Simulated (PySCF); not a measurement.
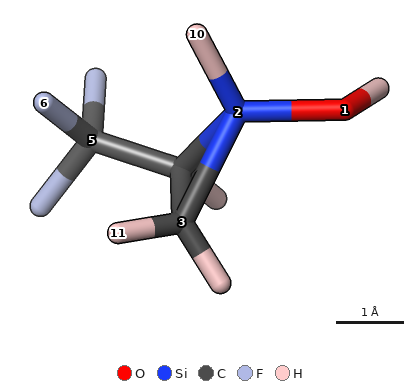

*The structure (stick view, seen at a tilt; atoms are numbered from 1 in the order of the input).*

Bond lengths as drawn: C–C 1.48 to 1.55 Å, C–F 1.35 Å, C–H 1.08 Å, C–Si 1.87 to 1.89 Å, H–O 0.96 Å, H–Si 1.44 Å and O–Si 1.62 Å.

## Run report: C3H5F3OSi, NMR shielding calculation

C3H5F3OSi, computed with GIAO PBE0/pcSseg-1 NMR shielding, non-relativistic, gas phase (PySCF 2.14.0).

The geometry comes from this level: GFN2-xTB. Figures and captions count atoms from 1; the log counts them from 0 in places.

### The input
```
{"job": {"kind": "nmr", "xc": "PBE0", "basis": "pcSseg-1"}, "charge": 0, "multiplicity": 1}
O      2.081902     1.376987    -1.059768
Si     1.195210     0.713707     0.118564
C      0.745459    -1.097496    -0.053581
C     -0.419051    -0.130670    -0.397145
C     -1.564892    -0.173263     0.540791
F     -1.192276    -0.137348     1.835168
F     -2.406298     0.870837     0.372172
F     -2.334226    -1.277095     0.414674
H      1.731833     2.006139    -1.687202
H      1.251124     1.407492     1.379627
H      0.579990    -1.707774     0.822795
H      1.102302    -1.691704    -0.883064
H     -0.775465    -0.159325    -1.420759
```

The first line tells a small driver script what to run in PySCF; the rest is the geometry in Å.

Command:
```bash
OMP_NUM_THREADS=1 python <driver script> task.json out
```

### What the program printed
```
coarse grid: 12328 points
cycle   1  E = -780.6315801505  dE =  1.301e+00  |g| = 1.103e+00  |ddm| = 3.294e+00
cycle   2  E = -780.4010911404  dE =  2.305e-01  |g| = 1.631e+00  |ddm| = 1.666e+00
cycle   3  E = -780.8398905284  dE = -4.388e-01  |g| = 1.107e-01  |ddm| = 1.138e+00
cycle   4  E = -780.8418721990  dE = -1.982e-03  |g| = 6.296e-02  |ddm| = 1.515e-01
cycle   5  E = -780.8427740743  dE = -9.019e-04  |g| = 7.842e-03  |ddm| = 5.678e-02
cycle   6  E = -780.8427862586  dE = -1.218e-05  |g| = 3.113e-03  |ddm| = 9.875e-03
cycle   7  E = -780.8427882902  dE = -2.032e-06  |g| = 6.277e-04  |ddm| = 2.701e-03
final grid: 118432 points
cycle   8  E = -780.9186343673  dE = -4.054e-05  |g| = 9.136e-03  |ddm| = 2.289e-02
cycle   9  E = -780.9186114141  dE =  2.295e-05  |g| = 1.417e-02  |ddm| = 1.705e-02
cycle  10  E = -780.9186515516  dE = -4.014e-05  |g| = 5.814e-04  |ddm| = 1.060e-02
cycle  11  E = -780.9186515988  dE = -4.719e-08  |g| = 3.172e-04  |ddm| = 6.763e-04
cycle  12  E = -780.9186516157  dE = -1.695e-08  |g| = 7.833e-05  |ddm| = 2.532e-04
cycle  13  E = -780.9186516167  dE = -9.452e-10  |g| = 1.466e-05  |ddm| = 6.415e-05
```

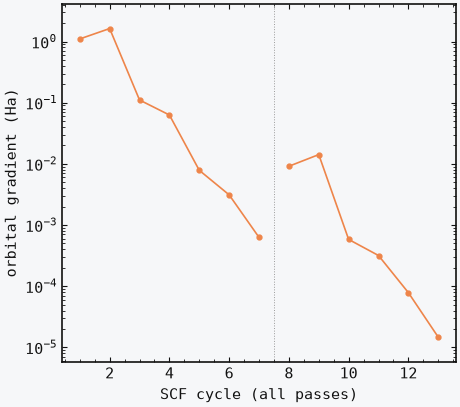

*Convergence of the self-consistent field: orbital gradient against the SCF cycle. The dotted line marks the change from a coarse to the final integration grid.*

The first 7 cycles use a coarse grid, the final grid takes over at cycle 8, and the field converges after 13 cycles in all.

```
converged SCF energy = -780.9186516167

GIAO shielding tensors (ppm)
atom      isotropic    diamagn.    paramagn.     s11        s22        s33       span
  0 O      337.794     386.108     -48.314    308.773    311.487    393.122     84.349
  1 Si     429.482     880.080    -450.598    301.094    348.378    638.974    337.880
  2 C      180.912     256.486     -75.575    166.190    172.509    204.035     37.845
  3 C      167.675     258.548     -90.874    141.121    149.632    212.272     71.150
  4 C       49.274     240.067    -190.793     35.467     48.752     63.604     28.137
  5 F      256.305     476.104    -219.800    166.628    258.434    343.852    177.224
  6 F      241.322     473.318    -231.997    144.939    234.008    345.019    200.080
  7 F      243.747     472.951    -229.204    151.789    232.685    346.766    194.978
  8 H       30.231      31.005      -0.774     21.538     24.479     44.677     23.140
  9 H       26.837      29.357      -2.520     21.602     26.462     32.448     10.846
 10 H       30.869      31.351      -0.481     25.216     29.216     38.176     12.960
 11 H       30.274      30.843      -0.568     25.464     26.692     38.667     13.203
 12 H       29.851      32.429      -2.578     24.639     28.822     36.092     11.453
```

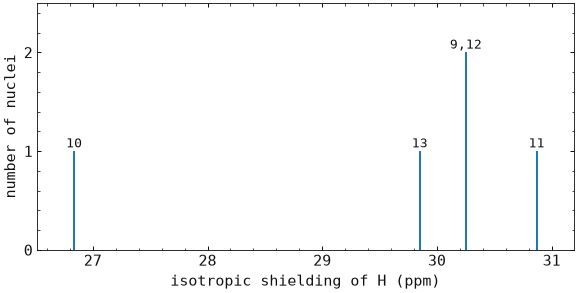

*Isotropic shieldings of the hydrogen nuclei in this fixed geometry, labelled by atom number; shielding grows to the right, so chemical shift grows to the left.*

The least shielded is H10 (26.8 ppm), the most shielded H11 (30.9 ppm).

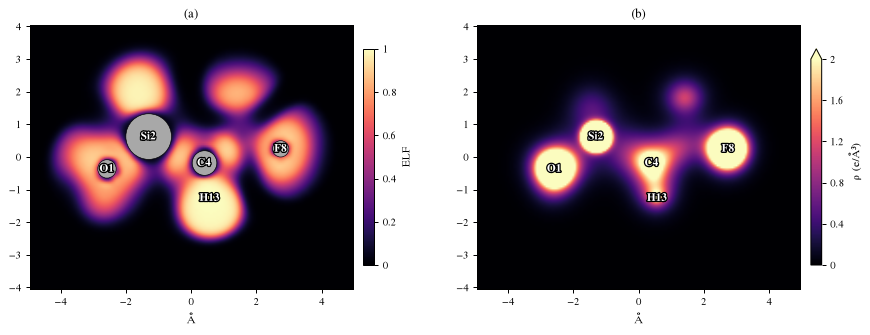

*(a) electron localisation function; (b) electron density on the plane of atoms Si2, C4 and H13. Grey discs, where drawn, cover atomic cores.*

Atoms in the plane: O, Si, C, F and H. C–Si (1.89 Å): ρ at the midpoint is about 0.83 e/Å³; the ELF peaks at about 0.85 between the atoms (a shared electron pair).

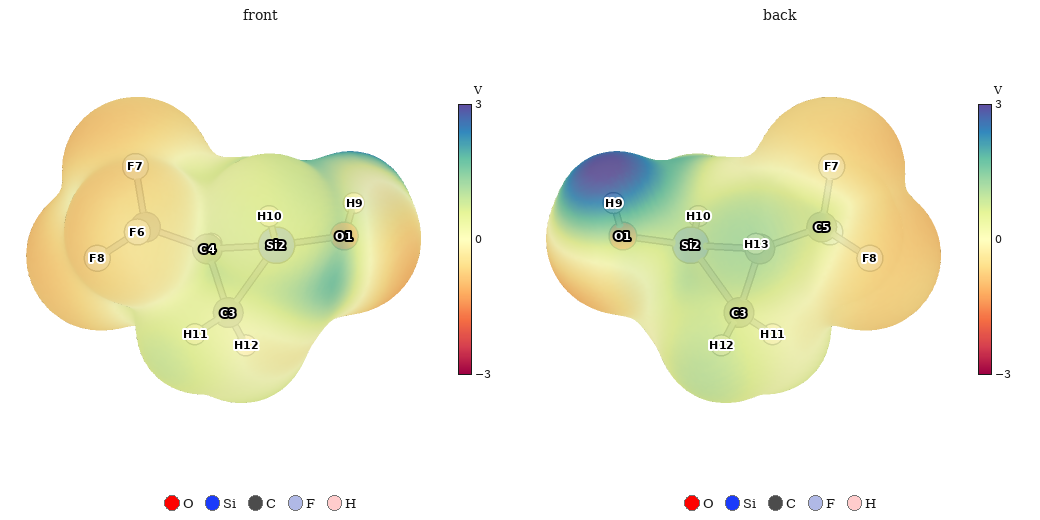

*The molecular electrostatic potential painted on the density surface at 0.002 e/bohr³, seen face on and from behind; red is negative and blue positive.*

A positive charge is drawn to the negative regions and a negative charge to the positive ones.

### Results in brief

| quantity | value |
| --- | --- |
| outcome | converged |
| total energy | −780.918652 hartree |
| HOMO | −7.48 eV |
| LUMO | 0.23 eV |
| dipole moment | 2.90 D |
| isotropic shielding, O | 337.8 ppm |
| isotropic shielding, Si | 429.5 ppm |
| isotropic shielding, C | 49.3 to 180.9 ppm |
| isotropic shielding, F | 241.3 to 256.3 ppm |
| isotropic shielding, H | 26.8 to 30.9 ppm |
| hardware | 1 CPU thread, shared host |
| wall time | 24 s |
| peak memory | 0.74 GiB |

Hardware used: one thread of Arm Neoverse V1. The machine was shared with other jobs.
